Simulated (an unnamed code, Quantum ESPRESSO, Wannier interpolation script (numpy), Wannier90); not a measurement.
# 1T MoFI monolayer in the unnamed code and in Quantum ESPRESSO with Wannier90, part 2 of 3

The same cell of 1T MoFI monolayer goes through two programs. Which numbers are robust?

unnamed code, and Quantum ESPRESSO with Wannier90; PBE with U = 1 eV on Mo, plane waves, spinors with spin–orbit coupling; Wannier interpolation.

So far. Step 5 (Topological invariants): A finite Chern number means a quantised Hall conductance where the Fermi energy lies in the gap. But these bands overlap the next ones in energy by 0.26 eV, so the system conducts: the index belongs to the lowest 28 bands, and no quantised response follows. Step 6 (Wannier functions): The run wrote the overlaps, projections and energies for the next step.

### Step 7. Interpolation on dense meshes

Level of this step: Wannier interpolation of PBE+U plane-wave DFT on spinors with spin-orbit coupling, norm-conserving fully relativistic potentials; rigid bands, intrinsic parts; majority spin along the axis (Wannier interpolation script (numpy)).

Now the model is summed over the zone. Several meshes show the convergence; the finer ones use the symmetry of the state to skip equivalent points.

A script picks the subspace from the projections, lowers the spread by a short descent, and takes spin and orbital operators from the orthonormalised projections. Pairs of states closer than 0.02 eV are damped in the spin and orbital sums (the key broadening serves the optics alone). Meshes are rounded to multiples of the Wannier mesh, and the results are averaged over the point group, which imposes its zeros and equalities. The tops of the windows are set anew from the energies on the Wannier mesh. The cell holds 16.0 Å along the normal, vacuum included. Logs give S/cm of that cell; tables and results give the sheet's conductance, and components with a current or field along the normal have no meaning. The axis is that of the majority spin, which the programs print as a positive magnetization.

Contents of berry.in:

```
seed = w
model = projections
fermi_energy = 1.12118
temperature = 300
threads = 4
electrons = 20
moments = 0.000 -0.000 1.412  0.000 -0.000 0.135  0.000 -0.000 0.013
meshes = 52 52 1  108 108 1  164 164 1
reduce_mesh = true
outer_window = -23.54 11.00
frozen_window = -23.54 3.11
subspace_iterations = 15
spread_steps = 150
start = atomic
broadening = 0.1
plane = -0.5 -0.5 -0.0  1 0 0  0 1 0
plane_points = 61
node_window = 0.2
node_mesh = 14
tight_binding_limit = true
bands_file = bands.tsv
path = 0 0 0  0.5 0 0  0.33333333 0.33333333 -0  0 0 0
check_window = 1.5
```

Run with:

```bash
> python berry.py berry.in
```

Output:

```text
Wannier interpolation of Berry-phase quantities

 bands 59, functions 28, k-points 16 (4 4 1), neighbours 8
 states in the outer window: 46 to 50; frozen: 25 to 27
 subspace: Omega_I = 31.2734 A^2 after 15 iterations; least singular value of the projections 3.89e-01; spread descent 150 steps; share on the trial orbitals 0.9781
 total spread 36.3693 A^2
   n      centre (A)                     spread (A^2)
   1    0.0000   -0.0006    9.2380     2.7049
   2    0.0000   -0.0020    9.3176     3.2113
   3    0.0003   -0.0275    8.0755     1.4003
   4   -0.0001   -0.0609    8.0243     1.6845
   5    0.0003    0.0441    8.1268     1.4350
   6   -0.0003    0.0475    8.1154     1.4126
[...]
sums are averaged over 6 operations of the point group (3 with time reversal)
 Fermi level of the model for 20 electrons at 300 K: 1.0767 eV (-44 meV from the typed one)

 bands on the path within 1.5 eV of the Fermi level: miss against the run's own, r.m.s. 24.5 meV, largest 143 meV (623 levels)
 model ready after 3 s

 anomalous Hall conductivity at the Fermi level (S/cm)
   mesh            T = 0: yz          zx          xy    |  T: yz          zx          xy       seconds   points summed
   52   52    1          0.0         0.0      -133.8  |         0.0         0.0      -134.0       1.0      2704
  108  108    1          0.0         0.0      -137.8  |         0.0         0.0      -134.5       0.8      2176
  164  164    1          0.0         0.0      -137.3  |         0.0         0.0      -134.2       1.8      4816
 mesh 52 52 1: spin Hall z:xy x:yz y:zx     -66.5      -1.4      -2.9; orbital     235.3     -83.0    -185.3; Nernst   0.000   0.000  -0.335
 mesh 108 108 1: spin Hall z:xy x:yz y:zx     -66.6      -1.4      -2.9; orbital     237.6     -83.0    -197.3; Nernst   0.000   0.000  -0.374
 mesh 164 164 1: spin Hall z:xy x:yz y:zx     -66.4      -1.4      -2.9; orbital     237.9     -83.0    -197.0; Nernst   0.000   0.000  -0.373
 without the off-diagonal position elements, mesh 108 108 1, at T:         0.0         0.0      -137.8
 largest part removed by the averaging on the shifted mesh 52 52 1 (noise of model and mesh): ahc 0, shc 2, ohc 17

 at the Fermi level, T = 300 K: states below 20.000, density of states 0.842 /eV a cell
 anomalous Nernst conductivity yz zx xy (A/(m K)):     0.000     0.000    -0.373
 plasma energies xx yy zz (eV):    0.885    0.885    0.000
 spin moment of the model (muB):    0.000    0.000    2.011
 orbital moment about the atoms (muB):   0.0000   0.0000   0.0691
 spin Hall conductivity ((hbar/e) S/cm); rows current, columns field
   x         7.7        0.0        0.0
             0.0       -7.7       -1.4
             0.0        2.9        0.0
   y         0.0       -7.7        1.4
            -7.7        0.0        0.0
            -2.9        0.0        0.0
   z         0.0      -66.4        0.0
            66.4        0.0        0.0
             0.0        0.0        0.0
 orbital (atom-centred) Hall conductivity ((hbar/e) S/cm); rows current, columns field
   x       171.6        0.0        0.0
             0.0     -171.6      -83.0
             0.0      197.0        0.0
   y         0.0     -171.6       83.0
          -171.6        0.0        0.0
          -197.0        0.0        0.0
   z         0.0      237.9        0.0
          -237.9        0.0        0.0
             0.0        0.0        0.0
 Berry curvature dipole D_ab:   0.0000  -0.0009   0.0000   0.0009   0.0000   0.0000   0.0000   0.0000   0.0000

[...]
curvature map on 61 x 61 points: largest |Omega| x y z (A^2)        1.4        1.5       49.9

 touching points of neighbouring bands within 0.2 eV: 0 found (0 s; the search isn't exhaustive)
    k (fractional)              lower band  E-EF (eV)  Chern number

 done after 9 s
```

The job ended after 9.1 s (4 threads of Arm Neoverse V2, shared host; peak memory 0.12 GiB).

Counting electrons on the dense mesh moves the Fermi energy by -44 meV from the typed one; the mesh and smearing of the self-consistent run and the miss of the model all enter. All sums of the script use the moved value.

The model follows the run's bands within 1.5 eV of the Fermi energy to 25 meV r.m.s. and 143 meV at worst, inside the 50 and 400 meV that were set as limits.

On the meshes from coarse to fine the Hall conductance at 300 K reads -0.552, -0.554 and -0.553 e²/h. The last step changes it by under 1 %, so at the Fermi energy the sum has settled for this model.

On the meshes from coarse to fine the spin Hall component z:xy at 300 K reads -0.274, -0.274 and -0.274 (hbar/e) e²/h. The last step changes it by under 1 %, so at the Fermi energy the sum has settled for this model.

T = 300 K, mesh [164, 164, 1]. Anomalous Hall conductivity, xy against shift of the Fermi energy, zero at the neutral filling:

```
shift of the Fermi energy (eV)  anomalous Hall conductivity, xy (e²/h)
                         -1.50                                   0.348
                         -1.25                                   0.547
                         -1.00                                    0.18
                         -0.75                                  -0.002
                         -0.50                                  -0.014
                         -0.25                                  -0.357
                          0.00                                  -0.553
                          0.25                                  -0.225
                          0.50                                   -1.26
                          0.75                                  -0.732
                          1.00                                   -0.25
                          1.25                                  -0.995
                          1.50                                   0.133
```

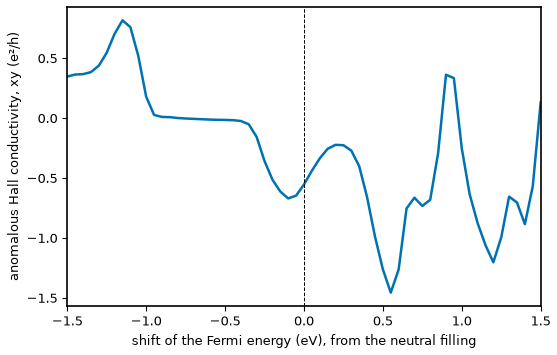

Anomalous Hall conductivity, xy, plotted against shift of the Fermi energy.

T = 300 K, mesh [164, 164, 1]. Table of spin Hall conductivity, z:xy by shift of the Fermi energy, zero at the neutral filling:

```
shift of the Fermi energy (eV)  spin Hall conductivity, z:xy ((hbar/e) e²/h)
                          -1.4                                        -0.169
                          -1.2                                        -0.334
                          -1.0                                        -0.085
                          -0.8                                        -0.004
                          -0.6                                      -0.00400
                          -0.4                                        -0.012
                          -0.2                                        -0.246
                           0.0                                        -0.274
                           0.2                                        -0.099
                           0.4                                        -0.257
                           0.6                                        -0.648
                           0.8                                        -0.366
                           1.0                                        -0.875
                           1.2                                         0.101
                           1.4                                         0.232
```

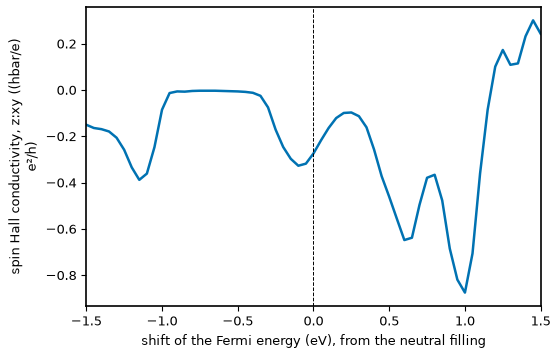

Spin Hall conductivity, z:xy, plotted against shift of the Fermi energy.

### Step 8. The state with spin–orbit coupling, Quantum ESPRESSO

The second program starts from the same cell and the same pattern of moments (typed as fractions of the valence charge, somewhat larger).

Starting order: parallel moments, majority spin along (0.00, 0.00, 1.00).

Contents of scf.in:

```
&control
  calculation = 'scf', prefix = 'w', outdir = './tmp', pseudo_dir = './pseudo'
/
&system
  ibrav = 0, nat = 3, ntyp = 3
  ecutwfc = 71
  occupations = 'smearing', smearing = 'fd', degauss = 0.003675
  nbnd = 39
  noncolin = .true., lspinorb = .true.
  starting_magnetization(1) = 0.214, angle1(1) = 0.0000, angle2(1) = 0.0000
/
&electrons
  conv_thr = 1e-09, mixing_beta = 0.4, mixing_mode = 'plain', electron_maxstep = 100
/
CELL_PARAMETERS angstrom
 3.68637253 0.00000000 0.00000000
 -1.84318626 3.19249225 -0.00000000
 0.00000000 -0.00000000 15.96000000
ATOMIC_SPECIES
 Mo 1.0 Mo.upf
 F 1.0 F.upf
 I 1.0 I.upf
ATOMIC_POSITIONS crystal
 Mo -0.00000000 -0.00000000 0.51418075
 F 0.33333333 0.66666667 0.57788965
 I 0.66666667 0.33333333 0.40792960
K_POINTS automatic
 7 7 1 0 0 0
HUBBARD ortho-atomic
 U Mo-4d 1.0
```

Run with:

```bash
> OMP_NUM_THREADS=1 mpirun -n 4 pw.x -nk 4 -in scf.in > scf.out
```

Output:

```text
[excerpt: banner, timings and solver notes left out]
Program PWSCF v.7.5 starts
     bravais-lattice index     =            0
     lattice parameter (alat)  =       6.9662  a.u.
     unit-cell volume          =    1267.5309 (a.u.)^3
     number of atoms/cell      =            3
     number of atomic types    =            3
     number of electrons       =        28.00
     number of Kohn-Sham states=           39
[...]
Note: The following floating-point exceptions are signalling: IEEE_UNDERFLOW_FLAG
Note: The following floating-point exceptions are signalling: IEEE_UNDERFLOW_FLAG
Note: The following floating-point exceptions are signalling: IEEE_UNDERFLOW_FLAG
Note: The following floating-point exceptions are signalling: IEEE_UNDERFLOW_FLAG
Note: The following floating-point exceptions are signalling: IEEE_UNDERFLOW_FLAG
Note: The following floating-point exceptions are signalling: IEEE_UNDERFLOW_FLAG
[key lines of the parts left out:]
total magnetization       =     0.00    -0.00     2.01 Bohr mag/cell
!    total energy              =    -215.58317502 Ry
the Fermi energy is     1.1329 ev
convergence has been achieved in  21 iterations
```

Numbers from this step:

* Fermi energy: 1.133 eV
* magnetization: 0, 0, 2.01 μB
* absolute magnetization: 2.08 μB

The run ends ferromagnetic, in the typed pattern.

### Step 9. States on the Wannier mesh

This interface needs every point of a uniform mesh, without symmetry, and many empty states for the outer window.

Contents of nscf.in:

```
&control
  calculation = 'nscf', prefix = 'w', outdir = './tmp', pseudo_dir = './pseudo', verbosity = 'low'
/
&system
  ibrav = 0, nat = 3, ntyp = 3
  ecutwfc = 71
  occupations = 'smearing', smearing = 'fd', degauss = 0.003675
  nbnd = 102
  noncolin = .true., lspinorb = .true.
  starting_magnetization(1) = 0.214, angle1(1) = 0.0000, angle2(1) = 0.0000
  nosym = .true., noinv = .true.
/
&electrons
  conv_thr = 1e-09, mixing_beta = 0.4, mixing_mode = 'plain', electron_maxstep = 100, diago_full_acc = .true.
/
CELL_PARAMETERS angstrom
 3.68637253 0.00000000 0.00000000
 -1.84318626 3.19249225 -0.00000000
 0.00000000 -0.00000000 15.96000000
ATOMIC_SPECIES
 Mo 1.0 Mo.upf
 F 1.0 F.upf
 I 1.0 I.upf
ATOMIC_POSITIONS crystal
 Mo -0.00000000 -0.00000000 0.51418075
 F 0.33333333 0.66666667 0.57788965
 I 0.66666667 0.33333333 0.40792960
K_POINTS crystal
16
 0.0000000000 0.0000000000 0.0000000000 0.06250000
 0.0000000000 0.2500000000 0.0000000000 0.06250000
 0.0000000000 0.5000000000 0.0000000000 0.06250000
 ... (the rest of the uniform mesh)
HUBBARD ortho-atomic
 U Mo-4d 1.0
```

Run with:

```bash
> OMP_NUM_THREADS=1 mpirun -n 4 pw.x -nk 4 -in nscf.in > nscf.out
```

Output:

```text
[excerpt: banner, timings and solver notes left out]
[banner, memory and clock lines left out]
     bravais-lattice index     =            0
     lattice parameter (alat)  =       6.9662  a.u.
     unit-cell volume          =    1267.5309 (a.u.)^3
     number of atoms/cell      =            3
     number of atomic types    =            3
     number of electrons       =        28.00
     number of Kohn-Sham states=          102
     kinetic-energy cutoff     =      71.0000  Ry
     charge density cutoff     =     284.0000  Ry
[...]
Hubbard U routines
Note: The following floating-point exceptions are signalling: IEEE_UNDERFLOW_FLAG
Note: The following floating-point exceptions are signalling: IEEE_UNDERFLOW_FLAG
Note: The following floating-point exceptions are signalling: IEEE_UNDERFLOW_FLAG
Note: The following floating-point exceptions are signalling: IEEE_UNDERFLOW_FLAG
Note: The following floating-point exceptions are signalling: IEEE_UNDERFLOW_FLAG
Note: The following floating-point exceptions are signalling: IEEE_UNDERFLOW_FLAG
Note: The following floating-point exceptions are signalling: IEEE_UNDERFLOW_FLAG
[key lines of the parts left out:]
the Fermi energy is     1.1527 ev
```

### Step 10. Overlaps, projections and spin matrices

Overlaps between neighbouring points give spreads and the position operator; the spin matrices serve the spin current.

Contents of pw2wan.in:

```
&inputpp
  outdir = './tmp', prefix = 'w', seedname = 'w'
  write_mmn = .true., write_amn = .true., write_spn = .true., spn_formatted = .true.
/
```

Run with:

```bash
> OMP_NUM_THREADS=1 mpirun -n 4 pw2wannier90.x -in pw2wan.in > pw2wannier90.out
```

Output:

```text
[excerpt: banner, timings and solver notes left out]
[banner, memory and clock lines left out]
     Reading nscf_save data
     ./tmp/w.save/
     IMPORTANT: XC functional enforced from input :
     Exchange-correlation= PBE
                           (   1   4   3   4   0   0   0)
     Any further DFT definition will be discarded
     Please, verify this is what you really want
     Reading collected, re-writing distributed wavefunctions
      Spin CASE ( non-collinear )
  Wannier mode is: standalone
  -----------------
  *** Reading nnkp
  -----------------
[...]
0.000000   -0.000000    2.226121  2  1  1    1.000000
[... cut ...]
  *** Compute  A projections
  Number of local k points =       16
  AMN calculated
  ---------------
  *** Compute  M
  ---------------
  Number of local k points =       16
  MMN calculated
  ------------------
  *** Compute  Spin
  ------------------
  Number of local k points =       16
  SPIN calculated
  *** Orbital terms are not computed
  *** SHC terms are not computed
  ----------------
  *** Write bands
  ----------------
  *** Plot info is not printed
  *** Parity info is not printed
  ------------
  *** Stop pp
  ------------
     Internal routines:
     Internal routines:
```

### Step 11. Wannier90

The subspace is chosen for smoothness across the zone with the frozen states kept; with no localisation steps the functions are the projections of the trial orbitals on that subspace.

Contents of w.win:

```
num_wann = 28
num_bands = 94
exclude_bands = 1-8
dis_win_max = 19.46
dis_froz_max = 3.12
dis_num_iter = 40
dis_conv_tol = 1e-7
dis_mix_ratio = 0.8
num_iter = 0
conv_tol = 1e-6
conv_window = 4
num_print_cycles = 50
guiding_centres = true
spinors = true
spn_formatted = true
write_u_matrices = true
begin projections
f=-0.000000,-0.000000,0.514181:s;d
f=0.333333,0.666667,0.577890:s;p
f=0.666667,0.333333,0.407930:s;p
end projections
begin unit_cell_cart
ang
 3.68637253 0.00000000 0.00000000
 -1.84318626 3.19249225 -0.00000000
 0.00000000 -0.00000000 15.96000000
end unit_cell_cart
begin atoms_frac
Mo -0.00000000 -0.00000000 0.51418075
F 0.33333333 0.66666667 0.57788965
I 0.66666667 0.33333333 0.40792960
end atoms_frac
mp_grid = 4 4 1
begin kpoints
 0.0000000000 0.0000000000 0.0000000000
 0.0000000000 0.2500000000 0.0000000000
 0.0000000000 0.5000000000 0.0000000000
 ... (the rest of the uniform mesh)
end kpoints
```

Run with:

```bash
> OMP_NUM_THREADS=1 mpirun -n 4 wannier90.x w > wannier90.out
```

Output:

```text
[excerpt: banners, tables of k-points and intermediate centres left out]
                                    SYSTEM
                                    ------
                              Lattice Vectors (Ang)
                    a_1     3.686373   0.000000   0.000000
                    a_2    -1.843186   3.192492  -0.000000
                    a_3     0.000000  -0.000000  15.960000
                   Unit Cell Volume:     187.82870  (Ang^3)
                        Reciprocal-Space Vectors (Ang^-1)
                    b_1     1.704436   0.984056   0.000000
[...]
 All done: wannier90 exiting
```

Wannier90's subspace iteration was stopped at its cap, which is common practice; the check of the interpolation is the first test of the model.

Numbers from this step:

| Quantity | Value |
| --- | --- |
| gauge-invariant spread | 29.35 Å² |
| diagonal spread | 0.07573 Å² |
| off-diagonal spread | 10.58 Å² |
| total spread | 40.00 Å² |

Interpolated by postw90 (geninterp) along a path through the zone, the model misses the run's bands near the Fermi energy by 27 meV r.m.s. (162 meV at most).

[end of part 2 of 3]

[Logs and program files are shortened in this print: banners, set-up blocks, solver, clock and traceback lines can be left out without a mark of their own.]

[Logs are printed without paths, hosts, clocks, repeated set-up lines and the standing remarks that a program may print on its own settings, such as how far it seeks lower states.]

[Hosts, paths, dates, database ids (printed as entryN), source tags and the programs' standing remarks are cut or masked in the printed files.]

[Where a cell is said to come from a database of computed structures, the database is the Materials Project.]

[Lattice constants of own cells that a recipe calls measured were typed without a cited source.]
